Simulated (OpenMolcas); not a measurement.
**triplet [SiF3]−, step by step**

Aim: the energy (UHF/STO-3G), then the energy (CASSCF(2,2)/STO-3G), then a single-point energy (CASPT2(2,2)/STO-3G), then a single-point energy (SC-NEVPT2(2,2)/STO-3G), then a single-point energy (MRCI(2,2)/STO-3G) of triplet [SiF3]−. 

The calculation is run with OpenMolcas 26.06.

3 further runs of the same task are left out: 1 that didn't finish, 2 set aside as unsound or not needed.

### 1 The structure to begin with

[SiF3]−: 4 atoms, total charge -1, spin state triplet. As SMILES of the parent species, `F[Si-](F)F`. The coordinates come from a GFN2-xTB relaxation. That shape belongs to the parent species and isn't relaxed for this state.

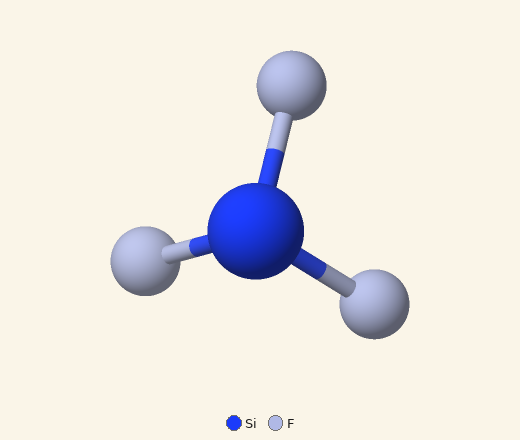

Viewed from a chosen angle; silicon blue, fluorine light blue.

### 2 The energy at UHF/STO-3G (run 1)

step1.input reads:

```
* F3Si Hartree-Fock
>>> EXPORT MOLCAS_PRINT=2
&GATEWAY
BasLib=$CurrDir
Coord
4
angstrom
Si      -0.004470       0.005770       0.685050
F        1.428310      -0.030960      -0.216950
F       -0.687310       1.250250      -0.242810
F       -0.736530      -1.225060      -0.225300
Basis=STO-3G
Group=NoSym
&SEWARD
&SCF
UHF
Charge=-1
Spin=3
Scramble=0.25
PrOrbitals=1 1
```

The basis set STO-3G is read from a file made from the Basis Set Exchange's data (not shown).

Launch:

```bash
$ export MOLCAS_MEM=1860
$ pymolcas step1.input > step1.log
```

The program printed:

```text
--- Start Module: gateway ---
[...]
--- Stop Module: gateway /rc=_RC_ALL_IS_WELL_ ---
--- Start Module: seward ---
[...]
      Basis functions           24
--- Stop Module: seward /rc=_RC_ALL_IS_WELL_ ---
--- Start Module: scf ---
[...]
       Convergence after  32 Iterations
[...]
::    Total SCF energy                               -579.3084384490
[...]
      Total spin, S                                     1.0040606272
[...]
      Total electronic charge=   42.000000
      Total            charge=   -1.000000
[...]
      Dipole Moment (debye):
      Origin of the operator (angstrom)=   -0.0005    0.0006    0.0724
                   X= -4.2254E-02               Y= -4.7174E-02               Z=  1.6127E+00           Total=  1.6139E+00
      Center of Charge (angstrom)
[...]
--- Stop Module: scf /rc=_RC_ALL_IS_WELL_ ---
[...]
```

Run time: 2.2 s. Hardware: 1 thread of Arm Neoverse V1, shared host; peak memory 0.37 GiB.

### 3 The energy at CASSCF(2,2)/STO-3G (run 2)

step2.inp reads:

```
&GATEWAY
 BasLib = $CurrDir
 Coord
 4
 angstrom
 Si      -0.004470       0.005770       0.685050
 F        1.428310      -0.030960      -0.216950
 F       -0.687310       1.250250      -0.242810
 F       -0.736530      -1.225060      -0.225300
 Basis = STO-3G
 Group = NoSym

&SEWARD

&RASSCF
 FileOrb = $CurrDir/step1.UnaOrb
 Spin = 3
 Nactel = 2 0 0
 Inactive = 20
 Ras2 = 2
 OrbListing = Nothing
 OrbAppear = Compact
```

The basis set STO-3G is read from a file made from the Basis Set Exchange's data (not shown).

Launch:

```bash
$ export MOLCAS_MEM=1860
$ pymolcas step2.inp > step2.log
```

The program printed:

```text
--- Start Module: gateway ---
[...]
--- Stop Module: gateway /rc=_RC_ALL_IS_WELL_ ---
--- Start Module: seward ---
[...]
      Basis functions           24
--- Stop Module: seward /rc=_RC_ALL_IS_WELL_ ---
--- Start Module: rasscf ---
[...]
      Number of active orbitals                  2
[...]
      Spin quantum number                      1.0
[...]
      Active orbitals                            2
[...]
      Number of CSFs                             1
[...]
      Number of root(s) required                 1
[...]
      Convergence after 14 iterations
[...]
      printout of CI-coefficients larger than  0.05 for root  1
      energy=    -579.304798
      conf/sym  11     Coeff  Weight
             1  uu   1.00000 1.00000
      Natural orbitals and occupation numbers for root  1
      sym 1:   1.000000   1.000000
      ************************************************************************************************************************
      *                                                    Final results                                                     *
[...]
::    RASSCF root number  1 Total energy:   -579.30479801
[...]
      Total electronic charge=   42.000000
      Total            charge=   -1.000000
[...]
      Dipole Moment (debye):
      Origin of the operator (angstrom)=   -0.0005    0.0006    0.0724
                   X= -2.0026E-02               Y= -9.6723E-03               Z=  1.6342E+00           Total=  1.6344E+00
      Center of Charge (angstrom)
[...]
--- Stop Module: rasscf /rc=_RC_ALL_IS_WELL_ ---
[...]
```

It took 1.9 s on 1 thread of Arm Neoverse V1, shared host; peak memory 0.37 GiB.

### 4 A single-point energy at CASPT2(2,2)/STO-3G (run 3)

step3.inp reads:

```
>>> EXPORT MOLCAS_PRINT=2

&GATEWAY
  BasLib = $CurrDir
  Coord
  4
  angstrom
  Si      -0.004470       0.005770       0.685050
  F        1.428310      -0.030960      -0.216950
  F       -0.687310       1.250250      -0.242810
  F       -0.736530      -1.225060      -0.225300
  Basis = STO-3G
  Group = NoSym

&SEWARD

&RASSCF
  FileOrb = $CurrDir/step2.RasOrb
  Spin = 3
  Nactel = 2 0 0
  Inactive = 20
  Ras2 = 2
  OrbListing = Nothing
  OrbAppear = Compact

&CASPT2
  Imaginary = 0.1
  Frozen = 8
```

The basis set STO-3G is read from a file made from the Basis Set Exchange's data (not shown).

Launch:

```bash
$ export MOLCAS_MEM=1860
$ pymolcas step3.inp > step3.log
```

The program printed:

```text
--- Start Module: gateway ---
[...]
--- Stop Module: gateway /rc=_RC_ALL_IS_WELL_ ---
[...]
      Basis functions           24
[...]
--- Start Module: rasscf ---
[...]
      Number of active orbitals                  2
[...]
      Spin quantum number                      1.0
[...]
      Active orbitals                            2
[...]
      Number of CSFs                             1
[...]
      Number of root(s) required                 1
[...]
      Convergence after  4 iterations
[...]
      printout of CI-coefficients larger than  0.05 for root  1
      energy=    -579.304798
      conf/sym  11     Coeff  Weight
             1  uu   1.00000 1.00000
      Natural orbitals and occupation numbers for root  1
      sym 1:   1.000000   1.000000
      ************************************************************************************************************************
      *                                                    Final results                                                     *
[...]
::    RASSCF root number  1 Total energy:   -579.30479802
[...]
      Total electronic charge=   42.000000
      Total            charge=   -1.000000
[...]
      Dipole Moment (debye):
      Origin of the operator (angstrom)=   -0.0005    0.0006    0.0724
                   X= -2.0001E-02               Y= -9.6186E-03               Z=  1.6343E+00           Total=  1.6344E+00
      Center of Charge (angstrom)
[...]
--- Stop Module: rasscf /rc=_RC_ALL_IS_WELL_ ---
--- Start Module: caspt2 ---
[...]
 ###    WARNING: User changed nr of frozen orbitals.                         ###
 ###############################################################################
[...]
      E2 (Variational):          -0.0573202341
      Total energy:            -579.3621182493
[...]
      Reference weight:           0.96818
[...]
::    CASPT2 Root  1     Total energy:   -579.36211825
[...]
--- Stop Module: caspt2 /rc=_RC_ALL_IS_WELL_ ---
[...]
```

Run time: 1.8 s. Hardware: 1 thread of Arm Neoverse V1, shared host; peak memory 0.37 GiB.

### 5 A single-point energy at SC-NEVPT2(2,2)/STO-3G (run 4)

step4.input reads:

```
* F3Si NEVPT2
&GATEWAY
BASLIB=$CurrDir
COORD
4
angstrom
Si      -0.004470       0.005770       0.685050
F        1.428310      -0.030960      -0.216950
F       -0.687310       1.250250      -0.242810
F       -0.736530      -1.225060      -0.225300
BASIS=STO-3G
GROUP=NoSym
&SEWARD
&RASSCF
FILEORB=$CurrDir/step2.RasOrb
SPIN=3
NACTEL=2 0 0
INACTIVE=20
RAS2=2
ORBLISTING=Nothing
ORBAPPEAR=Compact
&CASPT2
SC-NEVPT2
FROZEN=8
```

The basis set STO-3G is read from a file made from the Basis Set Exchange's data (not shown).

Launch:

```bash
$ export MOLCAS_MEM=1860
$ pymolcas step4.input > step4.log
```

The program printed:

```text
--- Start Module: gateway ---

                                              &GATEWAY

                       available to each process: 1.9 GB of memory, 1 thread

 Basis Set     1 Label: SI.STO-3G
 Basis set is read from library:.
 basistype.tbl is not found

 Basis Set     2 Label: F.STO-3G
 Basis set is read from library:.
 basistype.tbl is not found

++    Symmetry information:
      ---------------------

                    Character Table for C1

                             E
                    a        1  x, y, xy, Rz, z, xz, Ry, yz, Rx, I
--

++    Basis set information:
      ----------------------

      Basis set label: SI.STO-3G.........

      Electronic valence basis set:
      ------------------
      Associated Effective Charge  14.000000 au
      Associated Actual Charge     14.000000 au
      Nuclear Model: Point charge

      Shell  nPrim  nBasis  Cartesian Spherical Contaminant
         s       9       3        X
         p       6       2        X

      Basis set label: F.STO-3G.........

[... 96 lines left out ...]
      Nuclear repulsion energy =  169.96116391
[... 76 lines left out ...]
      Convergence after  4 iterations
[... 10 lines left out ...]
      printout of CI-coefficients larger than  0.05 for root  1
[... 1 line left out ...]
      conf/sym  11     Coeff  Weight
[... 6 lines left out ...]
      *                                                    Final results                                                     *
[... 6 lines left out ...]
      RASSCF energy for state  1                   -579.30479802
[... 12 lines left out ...]
::    RASSCF root number  1 Total energy:   -579.30479802
[... 29 lines left out ...]
      Dipole Moment (debye):
[... 30 lines left out ...]
      Spin density orbitals for root   1 are written to the SPDORB.1 file
[... 56 lines left out ...]
      Imaginary shift                            0.00
[... 11 lines left out ...]
++ NEVPT2 computation for group   1

********************************************************************************
 Multi-State initialization phase begins for group   1
--------------------------------------------------------------------------------
********************************************************************************
 Compute H0 matrices for state    1
--------------------------------------------------------------------------------
--------------------------------------------------------------------------------
 H0 matrices have been computed.

********************************************************************************
  NEVPT2 EQUATION SOLUTION
--------------------------------------------------------------------------------
 ###############################################################################
 ###    Location: AixRd                                                      ###
 ###    File: LUCIEX                                                         ###
 ###    Premature abort while reading buffer from disk                       ###
 ###    End of file reached                                                  ###
 ###############################################################################

--- Stop Module: caspt2 /rc=-6 ---

.########################.
.# Non-zero return code #.
.########################.

    Timing: Wall=1.54 User=1.12 System=0.41
```

Run time: 1.8 s. Hardware: 1 thread of Arm Neoverse V1, shared host; peak memory 0.37 GiB.

The program stopped with an error.

### 6 The energy at MRCI(2,2)/STO-3G (run 5)

step5.input reads:

```
&GATEWAY
  BASLIB = $CurrDir
  COORD
  4
  angstrom
  Si      -0.004470       0.005770       0.685050
  F        1.428310      -0.030960      -0.216950
  F       -0.687310       1.250250      -0.242810
  F       -0.736530      -1.225060      -0.225300
  BASIS = STO-3G
  GROUP = NoSym

&SEWARD

&RASSCF
  FILEORB = $CurrDir/step2.RasOrb
  SPIN = 3
  NACTEL = 2 0 0
  INACTIVE = 20
  RAS2 = 2
  ORBLISTING = Nothing
  ORBAPPEAR = Compact

&MOTRA
  LUMORB
  FROZEN = 8

&GUGA
  ELECTRONS = 26
  SPIN = 3
  INACTIVE = 12
  ACTIVE = 2
  CIALL = 1

&MRCI
  SDCI
```

The basis set STO-3G is read from a file made from the Basis Set Exchange's data (not shown).

Launch:

```bash
$ export MOLCAS_MEM=1860
$ pymolcas step5.input > step5.log
```

The program printed:

```text
--- Start Module: gateway ---
[...]
--- Stop Module: gateway /rc=_RC_ALL_IS_WELL_ ---
[...]
      Basis functions           24
[...]
      Number of active orbitals                  2
[...]
      Spin quantum number                      1.0
[...]
      Active orbitals                            2
[...]
      Number of CSFs                             1
[...]
      Number of root(s) required                 1
[...]
      Convergence after  4 iterations
[...]
      printout of CI-coefficients larger than  0.05 for root  1
      energy=    -579.304798
      conf/sym  11     Coeff  Weight
             1  uu   1.00000 1.00000
      Natural orbitals and occupation numbers for root  1
      sym 1:   1.000000   1.000000
      ************************************************************************************************************************
      *                                                    Final results                                                     *
[...]
::    RASSCF root number  1 Total energy:   -579.30479802
[...]
      Dipole Moment (debye):
      Origin of the operator (angstrom)=   -0.0005    0.0006    0.0724
                   X= -2.0001E-02               Y= -9.6186E-03               Z=  1.6343E+00           Total=  1.6344E+00
      Center of Charge (angstrom)
[...]
      *** WARNING: Default frozen orbitals is overwritten by user input.
      *** Default values:   5
[...]
--- Start Module: guga ---
[...]
--- Stop Module: guga /rc=_RC_ALL_IS_WELL_ ---
--- Start Module: mrci ---
[...]
       (But an ACPF correction will be computed)
       USE THE DEFAULT ACPF G-VALUE GFAC=   7.6923076923076927E-002
[...]
                      CI ENERGY:  -579.37666530
[...]
                ACPF CORRECTION:    -0.00493846
[...]
      Total electronic charge=   42.000000
      Total            charge=   -1.000000
[...]
     ACPF CORRECTION:     -0.00493846
[...]
  CI State   1     Total energy:   -579.37666530     QDav:     -0.00538081     QACPF:     -0.00493846
[...]
--- Stop Module: mrci /rc=_RC_ALL_IS_WELL_ ---
[...]
```

Run time: 2.2 s. Hardware: 1 thread of Arm Neoverse V1, shared host; peak memory 0.37 GiB.

### 7 What came out

| quantity | value |
| --- | --- |
| run 1, UHF/STO-3G: total energy | -579.30844 Eh |
| run 1, UHF/STO-3G: HOMO energy (highest over α and β) | 10.38 eV |
| run 1, UHF/STO-3G: LUMO energy (lowest over α and β) | 13.39 eV |
| run 1, UHF/STO-3G: ⟨S²⟩ | 2.012 |
| run 2, CASSCF(2,2)/STO-3G: total energy | -579.30480 Eh |
| run 3, CASPT2(2,2)/STO-3G: total energy | -579.36212 Eh |
| run 5, MRCI(2,2)/STO-3G: total energy | -579.37667 Eh |
| run 4, SC-NEVPT2(2,2)/STO-3G | no result (crashed) |

What this shows: The HOMO (run 1, UHF/STO-3G) lies at positive energy, 10.38 eV: the electron is unbound at this level or held by a compact basis; values depend on the basis. Mulliken charges (run 2, CASSCF(2,2)/STO-3G) run from -0.44 on F2 to +0.30 on Si1. Mulliken charges (run 5, MRCI(2,2)/STO-3G) of the CASSCF density run from -0.44 on F2 to +0.30 on Si1. 1 of the 5 runs did not end normally.
